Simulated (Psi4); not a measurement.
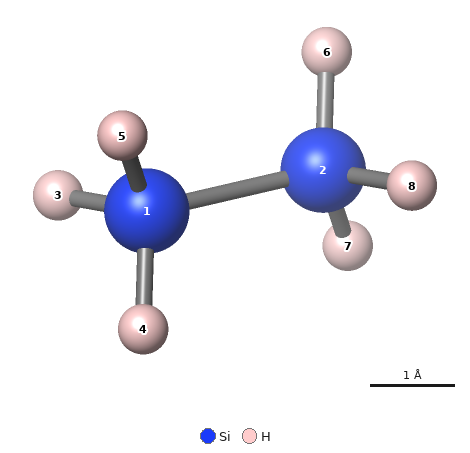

Fig. 1: The structure (ball-and-stick view, seen at a tilt; atoms are numbered from 1 in the order of the input).

## Si2H6: single-point calculation

- system: Si2H6
- method: wB97X-D/cc-pVDZ-DK, RKS, sfX2C (Psi4 1.11)

The geometry comes from this level: PBE0-D4/def2-TZVP.

The input (job.py)
```python
import psi4

psi4.set_memory(1600000000)
psi4.set_num_threads(1)
psi4.core.set_output_file('run.log', False)

geom = psi4.geometry("""
0 1
Si    -0.64345175     0.92634375    -1.89898578
Si     0.68691545    -0.95317786     1.87271859
H      1.57584262     1.79183831    -3.39186942
H     -2.10307620    -0.91443847    -3.44289203
H     -2.28278916     3.14469324    -1.35663438
H      2.15239806     0.88552566     3.41341230
H      2.32077265    -3.17568475     1.33036719
H     -1.53256789    -1.81262530     3.36862579
units bohr
symmetry c1
""")

psi4.set_options({
    'basis': 'cc-pVDZ-DK',
    'puream': True,
    'scf_type': 'pk',
    'dft_radial_points': 99,
    'dft_spherical_points': 590,
    'relativistic': 'x2c',
})

E = psi4.energy("wb97x-d")
print('E =', round(E, 9))
for k, v in sorted(psi4.core.scalar_variables().items()):
    print(f'{k:45s} {v:18.10f}')
```

Command:
```bash
python job.py
```

What the program printed
```
Relativistic analytic gradients are not implemented yet, re-routing to finite differences.

   => Loading Basis Set <=

    Name: CC-PVDZ-DK
    Role: ORBITAL
    Keyword: BASIS

   => WB97X-D: Empirical Dispersion <=

    Chai and Head-Gordon Dispersion Correction

        s6 =       1.000000

         ---------------------------------------------------------
                                   SCF
                              RKS Reference
                        1 Threads,   1525 MiB Core
         ---------------------------------------------------------

  ==> Geometry <==

    Molecular point group: c1
    Full point group: C1

    Geometry (in Bohr), charge = 0, multiplicity = 1:

       Center              X                  Y                   Z               Mass
    ------------   -----------------  -----------------  -----------------  -----------------
         SI          -0.665186671876     0.939763876876    -1.885849113124    27.976926534650
         SI           0.665180528124    -0.939757733124     1.885855256876    27.976926534650
         H            1.554107698124     1.805258436876    -3.378732753124     1.007825032230
         H           -2.124811121876    -0.901018343124    -3.429755363124     1.007825032230
         H           -2.304524081876     3.158113366876    -1.343497713124     1.007825032230
         H            2.130663138124     0.898945786876     3.426548966876     1.007825032230
         H            2.299037728124    -3.162264623124     1.343503856876     1.007825032230
         H           -1.554302811876    -1.799205173124     3.381762456876     1.007825032230

  Running in c1 symmetry.

  Rotational constants: A =      1.43167  B =      0.16934  C =      0.16934 [cm^-1]
  Rotational constants: A =  42920.40305  B =   5076.82377  C =   5076.82214 [MHz]
  Nuclear repulsion =   90.773081169321117

  Charge       = 0
  Multiplicity = 1
  Electrons    = 34
  Nalpha       = 17
  Nbeta        = 17

  ==> Algorithm <==

  SCF Algorithm Type is PK.
  DIIS enabled.
  MOM disabled.
  Fractional occupation disabled.
  Guess Type is SAD.
  Energy threshold   = 1.00e-06
  Density threshold  = 1.00e-06
  Integral threshold = 1.00e-12

  ==> Primary Basis <==

  Basis Set: CC-PVDZ-DK
    Blend: CC-PVDZ-DK
    Number of shells: 34
    Number of basis functions: 66
    Number of Cartesian functions: 68
    Spherical Harmonics?: true
    Max angular momentum: 2

  ==> DFT Potential <==

   => LibXC <=

    Version 7.1.2

   => Composite Functional: WB97X-D <=

    wB97X-D Hyb-GGA Exchange-Correlation Functional

    Deriv               =              1
    GGA                 =           TRUE
    Meta                =          FALSE

    Exchange Hybrid     =           TRUE
    MP2 Hybrid          =          FALSE

   => Exchange-Correlation Functionals <=

    1.0000   wB97X-D range-separated functional

   => Exact (HF) Exchange <=

    0.7780            HF,LR [omega = 0.2000]
    0.2220               HF

   => LibXC Density Thresholds  <==

    XC_HYB_GGA_XC_WB97X_D:  1.00E-14

   => Molecular Quadrature <=

    Radial Scheme          =       TREUTLER
    Pruning Scheme         =           NONE
    Nuclear Scheme         =       TREUTLER

    Blocking Scheme        =         OCTREE
    BS radius alpha        =              1
    Pruning alpha          =              1
    Radial Points          =             99
    Spherical Points       =            590
    Total Points           =         443954
    Total Blocks           =           3171
    Max Points             =            256
    Max Functions          =             66
    Weights Tolerance      =       1.00E-15

   => Loading Basis Set <=

    Name: (CC-PVDZ-DK AUX)
    Role: DECON
    Keyword: BASIS_RELATIVISTIC

  ==> Integral Setup <==

  Using in-core PK algorithm.
   Calculation information:
      Number of atoms:                   8
      Number of AO shells:              34
      Number of primitives:            130
      Number of atomic orbitals:        68
      Number of basis functions:        66

      Integral cutoff                 1.00e-12
      Number of threads:                 1

  Performing in-core PK
  Using 7336098 doubles for integral storage.
  We computed 176069 shell quartets total.
  Whereas there are 177310 unique shell quartets.

  Computing range-separated integrals for PK
  We computed 176069 wK shell quartets total.
  Whereas there are 177310 wK unique shell quartets.

  ==> DiskJK: Disk-Based J/K Matrices <==

    J tasked:                  Yes
    K tasked:                  Yes
    wK tasked:                 Yes
    Omega:               2.000E-01
    Memory [MiB]:              374
    Schwarz Cutoff:          1E-12

  Cached 100.0% of DFT collocation blocks in 0.752 [GiB].

 OEINTS: Using relativistic (X2C) overlap, kinetic, and potential integrals.
         ------------------------------------------------------------
         Spin-Free X2C Integrals at the One-Electron Level (SFX2C-1e)
         ------------------------------------------------------------

  ==> X2C Options <==

    Computational Basis: CC-PVDZ-DK
    X2C Basis: (CC-PVDZ-DK AUX)
    The X2C Hamiltonian will be computed in the X2C Basis

    Comparing only 66 out of 124 elements of H_Dirac

    The 1-norm of |H_X2C - H_Dirac| is: 83.166523817026

    WARNING: The X2C and Dirac Hamiltonians have substatially different eigenvalues!
             This is probably caused by the recontraction of the basis set.

  Minimum eigenvalue in the overlap matrix is 7.1282503008E-03.
  Reciprocal condition number of the overlap matrix is 1.7016526967E-03.
    Using symmetric orthogonalization.

  ==> Pre-Iterations <==

  SCF Guess: Superposition of Atomic Densities via on-the-fly atomic UHF (no occupation information).

   -------------------------
    Irrep   Nso     Nmo
   -------------------------
     A         66      66
   -------------------------
    Total      66      66
   -------------------------

  ==> Iterations <==

                        Total Energy        Delta E     RMS |[F,P]|

   @RKS iter SAD:  -583.18112182852155   -5.83181e+02   0.00000e+00
   @RKS iter   1:  -583.75659782873447   -5.75476e-01   2.24255e-03 ADIIS/DIIS
   @RKS iter   2:  -583.77460649646787   -1.80087e-02   9.21051e-04 ADIIS/DIIS
   @RKS iter   3:  -583.77730531154509   -2.69882e-03   1.53901e-04 ADIIS/DIIS
   @RKS iter   4:  -583.77752723384924   -2.21922e-04   3.77286e-05 DIIS
   @RKS iter   5:  -583.77753664383965   -9.40999e-06   4.72600e-06 DIIS
   @RKS iter   6:  -583.77753680486660   -1.61027e-07   4.08650e-07 DIIS
  Energy and wave function converged.

  ==> Post-Iterations <==

   Electrons on quadrature grid:
      Ntotal   =   33.9999998850 ; deviation = -1.150e-07

    Orbital Energies [Eh]
    ---------------------

    Doubly Occupied:

       1A    -66.433782     2A    -66.433779     3A     -5.421783
       4A     -5.421770     5A     -3.740485     6A     -3.740216
       7A     -3.740216     8A     -3.740163     9A     -3.740163
      10A     -3.739924    11A     -0.668883    12A     -0.601472
      13A     -0.447659    14A     -0.447652    15A     -0.419457
      16A     -0.419449    17A     -0.373790

    Virtual:

      18A      0.086419    19A      0.086424    20A      0.096028
      21A      0.123031    22A      0.140607    23A      0.140615
      24A      0.161105    25A      0.292721    26A      0.335917
      27A      0.335920    28A      0.366778    29A      0.366781
      30A      0.369078    31A      0.369082    32A      0.393795
      33A      0.441527    34A      0.526004    35A      0.526011
      36A      0.537190    37A      0.537193    38A      0.574035
      39A      0.583335    40A      0.583342    41A      0.618565
      42A      0.674829    43A      0.777869    44A      0.921934
      45A      0.921955    46A      0.980976    47A      1.010987
      48A      1.011001    49A      1.316636    50A      1.316733
      51A      1.413061    52A      1.413065    53A      1.492345
      54A      1.492360    55A      1.604754    56A      1.610271
      57A      1.729792    58A      1.729795    59A      1.732179
      60A      1.732185    61A      1.924181    62A      1.964057
      63A      2.021355    64A      2.021379    65A      2.126487
      66A      2.126511

    Final Occupation by Irrep:
              A
    DOCC [    17 ]
    NA   [    17 ]
    NB   [    17 ]

  @RKS Final Energy:  -583.77753680486660

   => Energetics <=

    Nuclear Repulsion Energy =             90.7730811693211166
    One-Electron Energy =                -988.2630700535157757
    Two-Electron Energy =                 345.4836353660180066
    DFT Exchange-Correlation Energy =     -31.7686562568452509
    Empirical Dispersion Energy =          -0.0025270298445795
    VV10 Nonlocal Energy =                  0.0000000000000000
    Total Energy =                       -583.7775368048664859

Computation Completed

Properties will be evaluated at   0.000000,   0.000000,   0.000000 [a0]

Properties computed using the SCF density matrix

 Multipole Moments:

 ------------------------------------------------------------------------------------
     Multipole            Electronic (a.u.)      Nuclear  (a.u.)        Total (a.u.)
 ------------------------------------------------------------------------------------

 L = 1.  Multiply by 2.5417464519 to convert [e a0] to [Debye]
 Dipole X            :         -0.0001262            0.0000845           -0.0000416
 Dipole Y            :          0.0001300           -0.0000845            0.0000455
 Dipole Z            :          0.0001346           -0.0000845            0.0000501
 Magnitude           :                                                    0.0000794

 ------------------------------------------------------------------------------------

	total time  =         18 seconds =       0.30 minutes
```

Standard output
```
E = -583.777536805
CURRENT ENERGY                                   -583.7775368049
CURRENT REFERENCE ENERGY                         -583.7775368049
DD SOLVATION ENERGY                                 0.0000000000
DFT FUNCTIONAL TOTAL ENERGY                      -583.7750097750
DFT TOTAL ENERGY                                 -583.7775368049
DFT VV10 ENERGY                                     0.0000000000
DFT XC ENERGY                                     -31.7686562568
DISPERSION CORRECTION ENERGY                       -0.0025270298
GRID ELECTRONS ALPHA                               16.9999999425
GRID ELECTRONS BETA                                16.9999999425
GRID ELECTRONS TOTAL                               33.9999998850
NUCLEAR REPULSION ENERGY                           90.7730811693
ONE-ELECTRON ENERGY                              -988.2630700535
PCM POLARIZATION ENERGY                             0.0000000000
PE ENERGY                                           0.0000000000
SCF ITERATION ENERGY                             -583.7775368049
SCF ITERATIONS                                      6.0000000000
SCF TOTAL ENERGY                                 -583.7775368049
TWO-ELECTRON ENERGY                               345.4836353660
WB97X-D DISPERSION CORRECTION ENERGY               -0.0025270298
XC GRID RADIAL POINTS                              99.0000000000
XC GRID SPHERICAL POINTS                          590.0000000000
XC GRID TOTAL POINTS                           443954.0000000000
```

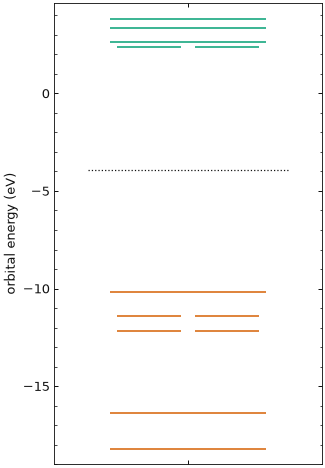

Fig. 2: Orbital energies near the frontier; the dotted line parts filled from empty levels, and levels within 0.02 eV of each other stand side by side. Highest filled −10.17 eV, lowest empty 2.35 eV, 12.52 eV apart.

Summary

```csv
quantity,value
outcome,converged
total energy,−583.777537 hartree
dispersion energy,−0.002527 hartree
basis functions,66
HOMO,−10.17 eV
LUMO,2.35 eV
dipole moment,0.00 D
hardware,"1 thread of Intel Xeon @ 2.50GHz (Skylake/Cascade Lake), 16 GiB of memory available, shared host"
wall time,20 s
peak memory,1.1 GiB
```
